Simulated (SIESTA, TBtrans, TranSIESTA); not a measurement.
# Green-function transport: 3 atomic layers of Si(001) between NiSi2(001) leads (relaxed at zero bias, lead layers held), part 3 of 4

Aim: how much does the transmission of 3 atomic layers of Si(001) between NiSi2(001) leads (relaxed at zero bias, lead layers held) hang on the level of theory, and what does each level cost? The current runs along the third cell vector; the first and last atoms are layers of the leads.

SIESTA 5.4.2, TranSIESTA 5.4.2 and TBtrans 5.4.2; PBE, numerical atomic orbitals (DZP), PseudoDojo norm-conserving files converted to PSML; other levels are named step by step (the session's first sound run).

So far, conductance (G₀): step 5 (transmission at zero bias) 0.341. Also open channels of the lead: step 5 0.984.

## (7) T(E) at 0 V, case periodic cell

This step: PBE, numerical atomic orbitals (DZP), PseudoDojo norm-conserving files converted to PSML; Hamiltonian of the periodic cell between leads' self-energies (TBtrans 5.4.2).

Input file TBT.fdf:

```
TS.Voltage 0 eV
TBT.HS DEV.TSHS
%block TBT.k
  14 0 0 0.0
  0 14 0 0.0
  0 0 1 0.0
%endblock TBT.k
%block TBT.Contour.line
  from -0.62 eV to 0.62 eV
  delta 0.04 eV
  method mid-rule
%endblock TBT.Contour.line
TBT.T.Bulk true
TBT.DOS.Gf true
TBT.T.Eig 0
TBT.Elecs.Eta 0.0001 eV
%include DEV.fdf
```

Run with:

```
OMP_NUM_THREADS=1 mpirun -n 4 tbtrans TBT.fdf > periodic.tbt0.out
```

What it wrote:

```text
[set-up: chosen lines alone; mixer, timer, moment and ruler lines and repeats of a warning are left out throughout]
                           *  WELCOME TO TBtrans  *
reinit: Reading from file TBT.fdf
reinit: System Label: DEV
tbt: Number of transport k-points = 100
tbt: Electronic temperature (reference)             =  300.0000 K
tbt: No applied bias
tbt:           >> Electrodes <<
tbt: >> Left
tbt:   Chemical shift                               =    0.000000 eV
tbt:   Electronic temperature                       =  300.000000 K
[...]
tbt:   Chemical shift                               =    0.000000 eV
tbt:   Electronic temperature                       =  300.000000 K
tbt:   Electrode self-energy imaginary Eta          =  0.1000E-03 eV
ts:              >> TBtrans contour <<
 Left principal cell is perfect!
 Right principal cell is perfect!
Region (17): [A]-device
  [ 13 -- 29 ]
  [ 1 -- 12 ]
  [ 13 -- 19 ]
  [ 30 -- 41 ]
Region (4): [TRI] device region
tbt: [memory] sum of electrode and sparse: 24.272 MB
tbt: Estimated file size of DEV.TBT.nc: 7.200 MB
[...]
Currents (ensure entire Fermi function window):
Left -> Right, V [V] / I [A]:  0.00000     V /  0.00000     A
Left -> Right, V [V] / P [W]:  0.00000     V /  0.00000     W
```

Run time: 7.2 min. Hardware: 4 MPI ranks of Arm Neoverse V1, shared host; peak memory 0.29 GiB.

One spin. The transmission by energy, zero at the Fermi level:

```tsv
energy (eV)	transmission
-0.600	0.396
-0.480	0.341
-0.320	0.287
-0.200	0.294
-0.160	0.357
-0.080	0.333
0.000	0.333
0.080	0.354
0.200	0.466
0.320	0.500
0.440	0.548
0.480	0.521
0.600	0.561
```

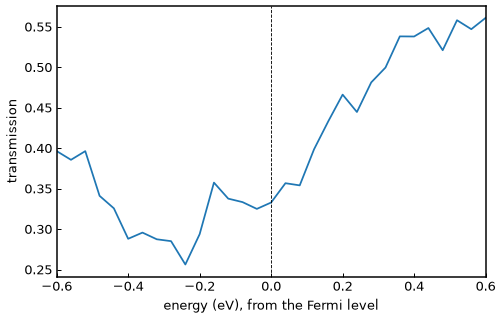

Transmission, plotted against energy.

The conductance is 0.340 G0, within 0.5 % of that of the case PBE, DZP. Per area that is a resistance of 0.00562 Ω µm², or 3.69 fΩ m² once the contact resistance of the lead's 0.9904 channels (thermal mean) is taken off.

## (8) The junction at zero bias, case basis SZP, periodic cell

This step: PBE, numerical atomic orbitals (SZP), PseudoDojo norm-conserving files converted to PSML; periodic run of the junction (SIESTA 5.4.2).

Changed here: basis SZP, periodic cell. A smaller basis is cheaper as a rule and a larger one more complete; the conductance shows what that is worth. The electrode was run again at this level first.

Input file DEV.fdf:

```
SystemLabel DEV
NumberOfAtoms 41
NumberOfSpecies 2
%block ChemicalSpeciesLabel
  1 28 Ni
  2 14 Si
%endblock ChemicalSpeciesLabel
LatticeConstant 1.0 Ang
%block LatticeVectors
  3.846661 0.000000 0.000000
  0.000000 3.846661 0.000000
  0.000000 0.000000 38.308500
%endblock LatticeVectors
AtomicCoordinatesFormat Ang
%block AtomicCoordinatesAndAtomicSpecies
  0.000000 0.000000 0.680000 1
  1.923330 0.000000 2.040000 2
  0.000000 1.923330 2.040000 2
  1.923330 1.923330 3.400000 1
  1.923330 0.000000 4.760000 2
  0.000000 1.923330 4.760000 2
  0.000000 0.000000 6.120000 1
  1.923330 0.000000 7.480000 2
  0.000000 1.923330 7.480000 2
  1.923330 1.923330 8.840000 1
  1.923330 0.000000 10.200000 2
  0.000000 1.923330 10.200000 2
  -0.000001 -0.000001 11.516706 1
  1.923330 -0.000000 12.838954 2
  -0.000000 1.923330 12.849889 2
  1.923330 1.923330 14.200818 1
  1.923330 -0.000000 15.443177 2
  -0.000000 1.923330 15.616329 2
  0.000000 -0.000000 17.093616 2
  1.923330 -0.000000 18.474690 2
  1.923331 1.923331 19.855141 2
  1.923330 0.000000 21.508990 2
  -0.000001 1.923328 21.334846 2
  -0.000003 -0.000003 22.759011 1
  1.923324 0.000036 24.125637 2
  0.000029 1.923325 24.115581 2
  1.923318 1.923315 25.457443 1
  1.923324 0.000035 26.787264 2
  0.000034 1.923325 26.787419 2
  0.000000 0.000000 28.108500 1
  1.923330 0.000000 29.468500 2
  0.000000 1.923330 29.468500 2
  1.923330 1.923330 30.828500 1
  1.923330 0.000000 32.188500 2
  0.000000 1.923330 32.188500 2
  0.000000 0.000000 33.548500 1
  1.923330 0.000000 34.908500 2
  0.000000 1.923330 34.908500 2
  1.923330 1.923330 36.268500 1
  1.923330 0.000000 37.628500 2
  0.000000 1.923330 37.628500 2
%endblock AtomicCoordinatesAndAtomicSpecies
XC.Functional GGA
XC.Authors PBE
PAO.BasisSize SZP
PAO.EnergyShift 0.01 Ry
PAO.SplitNorm 0.15
Mesh.Cutoff 300 Ry
ElectronicTemperature 300 K
Spin non-polarized
MaxSCFIterations 200
SCF.MustConverge true
SCF.DM.Tolerance 0.0001
SCF.H.Tolerance 0.001 eV
SCF.Mixer.Method Pulay
SCF.Mixer.Weight 0.05
SCF.Mixer.History 10
WriteMullikenPop 1
%block kgrid.MonkhorstPack
  8 0 0 0.0
  0 8 0 0.0
  0 0 2 0.0
%endblock kgrid.MonkhorstPack
%block TS.Elecs
  Left
  Right
%endblock TS.Elecs
%block TS.Elec.Left
  HS ELEC.TSHS
  DM-init bulk
  chemical-potential Left
  semi-inf-direction -A3
  electrode-position 1
  bulk true
  Eta 0.0001 eV
  Out-of-core true
  tbt.Out-of-core false
%endblock TS.Elec.Left
%block TS.Elec.Right
  HS ELEC.TSHS
  DM-init bulk
  chemical-potential Right
  semi-inf-direction +A3
  electrode-position end -1
  bulk true
  Eta 0.0001 eV
  Out-of-core true
  tbt.Out-of-core false
%endblock TS.Elec.Right
%block TS.ChemPots
  Left
  Right
%endblock TS.ChemPots
%block TS.ChemPot.Left
  mu V/2
  contour.eq
    begin
      C-Left
      T-Left
    end
%endblock TS.ChemPot.Left
%block TS.Contour.C-Left
  part circle
  from -130.0 eV + V/2 to -10 kT + V/2
  points 40
  method g-legendre
%endblock TS.Contour.C-Left
%block TS.Contour.T-Left
  part tail
  from prev to inf
  points 10
  method g-fermi
%endblock TS.Contour.T-Left
%block TS.ChemPot.Right
  mu -V/2
  contour.eq
    begin
      C-Right
      T-Right
    end
%endblock TS.ChemPot.Right
%block TS.Contour.C-Right
  part circle
  from -130.0 eV - V/2 to -10 kT - V/2
  points 40
  method g-legendre
%endblock TS.Contour.C-Right
%block TS.Contour.T-Right
  part tail
  from prev to inf
  points 10
  method g-fermi
%endblock TS.Contour.T-Right
TS.Elecs.Neglect.Principal true
TS.Contours.Eq.Pole 2.5 eV
%block TS.Contours.nEq
  neq
%endblock TS.Contours.nEq
%block TS.Contour.nEq.neq
  part line
  from -|V|/2 - 5 kT to |V|/2 + 5 kT
  delta 0.02 eV
  method mid-rule
%endblock TS.Contour.nEq.neq
Diag.ParallelOverK true
SaveElectrostaticPotential true
DM.UseSaveDM true
SolutionMethod diagon
TS.HS.Save true
```

Run with:

```
OMP_NUM_THREADS=1 mpirun -n 4 siesta DEV.fdf > szp.scf0.out
```

What it wrote:

```text
[...]
initatomlists: Number of atoms, orbitals, and projectors:     41   417   738
siesta: k-grid: Number of k-points = 77
Attempting to read DM from file... Failed...
InitMesh: MESH = 48 x 48 x 400 = 921600
[...]
iscf     Eharris(eV)        E_KS(eV)     FreeEng(eV)     dDmax    Ef(eV) dHmax(eV)
[...]
scf:   24   -58109.861766   -58109.861767   -58109.888653  0.000029 -3.688775  0.002817
   scf:   25   -58109.861768   -58109.861767   -58109.888654  0.000050 -3.688953  0.001463
   scf:   26   -58109.861777   -58109.861772   -58109.888655  0.000040 -3.688979  0.001146
   scf:   27   -58109.861779   -58109.861775   -58109.888656  0.000018 -3.688981  0.000900
[...]
SCF Convergence by DM+H criterion
max |DM_out - DM_in|         :     0.0000181468
max |H_out - H_in|      (eV) :     0.0008996367
SCF cycle converged after 27 iterations
siesta:         Total =  -58109.861775
siesta:         Fermi =      -3.688981
Job completed
```

Wall time 4.2 min (4 MPI ranks); peak memory 1.5 GiB.

Counted from each run's Fermi level, the end layer's on-site energies lie 0.035 eV from those of the bulk electrode, a small step on average. The largest force on an atom between the electrode layers is 0.55 eV/Å.

## (9) Transmission at zero bias, case basis SZP, periodic cell

This step: PBE, numerical atomic orbitals (SZP), PseudoDojo norm-conserving files converted to PSML; Hamiltonian of the periodic cell between leads' self-energies (TBtrans 5.4.2).

TBT.fdf is that of step 7.

Run with:

```
OMP_NUM_THREADS=1 mpirun -n 4 tbtrans TBT.fdf > szp.tbt0.out
```

What it wrote:

```text
[set-up: chosen lines alone; mixer, timer, moment and ruler lines and repeats of a warning are left out throughout]
                           *  WELCOME TO TBtrans  *
reinit: Reading from file TBT.fdf
reinit: System Label: DEV
tbt: Number of transport k-points = 100
tbt: Electronic temperature (reference)             =  300.0000 K
tbt: No applied bias
tbt:           >> Electrodes <<
tbt: >> Left
tbt:   Chemical shift                               =    0.000000 eV
tbt:   Electronic temperature                       =  300.000000 K
[...]
tbt:   Chemical shift                               =    0.000000 eV
tbt:   Electronic temperature                       =  300.000000 K
tbt:   Electrode self-energy imaginary Eta          =  0.1000E-03 eV
ts:              >> TBtrans contour <<
 Left principal cell is perfect!
 Right principal cell is perfect!
Region (17): [A]-device
  [ 13 -- 29 ]
  [ 1 -- 12 ]
  [ 13 -- 19 ]
  [ 30 -- 41 ]
Region (4): [TRI] device region
tbt: [memory] sum of electrode and sparse: 15.962 MB
tbt: Estimated file size of DEV.TBT.nc: 4.976 MB
[...]
Currents (ensure entire Fermi function window):
Left -> Right, V [V] / I [A]:  0.00000     V /  0.00000     A
Left -> Right, V [V] / P [W]:  0.00000     V /  0.00000     W
```

Wall time 2.4 min (4 MPI ranks); peak memory 0.24 GiB.

One spin. Transmission against energy, zero at the Fermi level:

```tsv
energy (eV)	transmission
-0.600	0.376
-0.520	0.361
-0.400	0.280
-0.320	0.243
-0.240	0.229
-0.120	0.314
-0.040	0.303
0.000	0.304
0.040	0.309
0.120	0.356
0.240	0.429
0.320	0.464
0.400	0.492
0.520	0.474
0.600	0.514
```

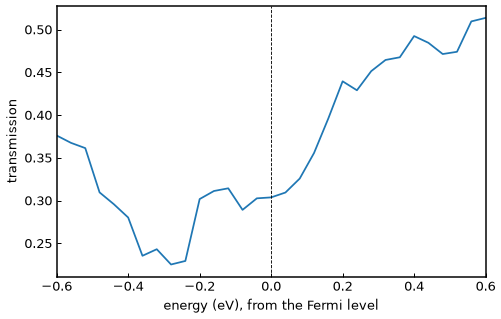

Transmission against energy.

The conductance is 0.307 G0, 10 % under that of the case PBE, DZP. Per area that is a resistance of 0.00622 Ω µm², or 4.32 fΩ m² once the contact resistance of the lead's 1.003 channels (thermal mean) is taken off.

## (10) The junction at zero bias, case functional LDA, periodic cell

This step: LDA, numerical atomic orbitals (DZP), PseudoDojo norm-conserving files converted to PSML; periodic run of the junction (SIESTA 5.4.2).

Changed here: functional LDA, periodic cell. The functional moves the levels of the channel against the Fermi level. The electrode was run again at this level first.

Edit DEV.fdf of step 8 so:

```diff
@@ -57,5 +57,5 @@
 %endblock AtomicCoordinatesAndAtomicSpecies
-XC.Functional GGA
-XC.Authors PBE
-PAO.BasisSize SZP
+XC.Functional LDA
+XC.Authors PW92
+PAO.BasisSize DZP
 PAO.EnergyShift 0.01 Ry
```

Run with:

```
OMP_NUM_THREADS=1 mpirun -n 4 siesta DEV.fdf > lda.scf0.out
```

What it wrote:

```text
[...]
initatomlists: Number of atoms, orbitals, and projectors:     41   605   738
siesta: k-grid: Number of k-points = 77
Attempting to read DM from file... Failed...
InitMesh: MESH = 48 x 48 x 400 = 921600
[...]
iscf     Eharris(eV)        E_KS(eV)     FreeEng(eV)     dDmax    Ef(eV) dHmax(eV)
[...]
scf:   24   -58108.556768   -58108.556759   -58108.585806  0.000126 -3.998511  0.003474
   scf:   25   -58108.556761   -58108.556760   -58108.585807  0.000037 -3.998531  0.002368
   scf:   26   -58108.556761   -58108.556760   -58108.585808  0.000031 -3.998540  0.001722
   scf:   27   -58108.556760   -58108.556760   -58108.585808  0.000038 -3.998556  0.000923
[...]
SCF Convergence by DM+H criterion
max |DM_out - DM_in|         :     0.0000380585
max |H_out - H_in|      (eV) :     0.0009227604
SCF cycle converged after 27 iterations
siesta:         Total =  -58108.556760
siesta:         Fermi =      -3.998556
Job completed
```

Wall time 13 min (4 MPI ranks); peak memory 1.8 GiB.

Counted from each run's Fermi level, the end layer's on-site energies lie 0.016 eV from those of the bulk electrode, a small step on average. The largest force on an atom between the electrode layers is 0.35 eV/Å.

## (11) T(E) at 0 V, case functional LDA, periodic cell

This step: LDA, numerical atomic orbitals (DZP), PseudoDojo norm-conserving files converted to PSML; Hamiltonian of the periodic cell between leads' self-energies (TBtrans 5.4.2).

TBT.fdf is that of step 9.

Run with:

```
OMP_NUM_THREADS=1 mpirun -n 4 tbtrans TBT.fdf > lda.tbt0.out
```

What it wrote:

```text
[set-up: chosen lines alone; mixer, timer, moment and ruler lines and repeats of a warning are left out throughout]
                           *  WELCOME TO TBtrans  *
reinit: Reading from file TBT.fdf
reinit: System Label: DEV
tbt: Number of transport k-points = 100
tbt: Electronic temperature (reference)             =  300.0000 K
tbt: No applied bias
tbt:           >> Electrodes <<
tbt: >> Left
tbt:   Chemical shift                               =    0.000000 eV
tbt:   Electronic temperature                       =  300.000000 K
[...]
tbt:   Chemical shift                               =    0.000000 eV
tbt:   Electronic temperature                       =  300.000000 K
tbt:   Electrode self-energy imaginary Eta          =  0.1000E-03 eV
ts:              >> TBtrans contour <<
 Left principal cell is perfect!
 Right principal cell is perfect!
Region (17): [A]-device
  [ 13 -- 29 ]
  [ 1 -- 12 ]
  [ 13 -- 19 ]
  [ 30 -- 41 ]
Region (4): [TRI] device region
tbt: [memory] sum of electrode and sparse: 24.313 MB
tbt: Estimated file size of DEV.TBT.nc: 7.200 MB
[...]
Currents (ensure entire Fermi function window):
Left -> Right, V [V] / I [A]:  0.00000     V /  0.00000     A
Left -> Right, V [V] / P [W]:  0.00000     V /  0.00000     W
```

Run time: 7.3 min. Hardware: 4 MPI ranks; peak memory 0.29 GiB.

One spin. Table of transmission by energy, zero at the Fermi level:

```tsv
energy (eV)	transmission
-0.600	0.399
-0.520	0.397
-0.440	0.331
-0.400	0.313
-0.320	0.313
-0.240	0.288
-0.160	0.374
-0.120	0.336
-0.040	0.339
0.000	0.347
0.040	0.361
0.120	0.424
0.160	0.471
0.240	0.458
0.320	0.532
0.400	0.552
0.440	0.561
0.520	0.572
0.600	0.553
```

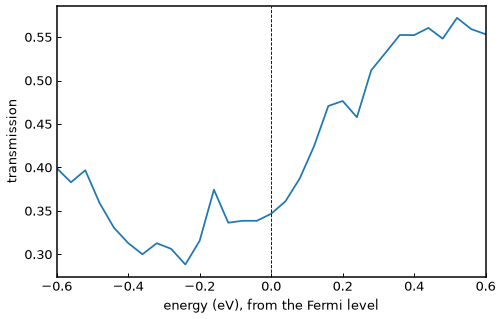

Transmission, plotted against energy.

The conductance is 0.352 G0, 3.2 % over that of the case PBE, DZP. Per area that is a resistance of 0.00542 Ω µm², or 3.53 fΩ m² once the contact resistance of the lead's 1.008 channels (thermal mean) is taken off.

[end of part 3 of 4]

[Logs are printed without paths, hosts, clocks, repeated set-up lines and the standing remarks that a program may print on its own settings, such as how far it seeks lower states.]

[Hosts, paths, dates, database ids (printed as entryN), source tags and the programs' standing remarks are cut or masked in the printed files.]

[The hand estimate by Mott's formula is printed only where it lies within 25 % of the full integral.]
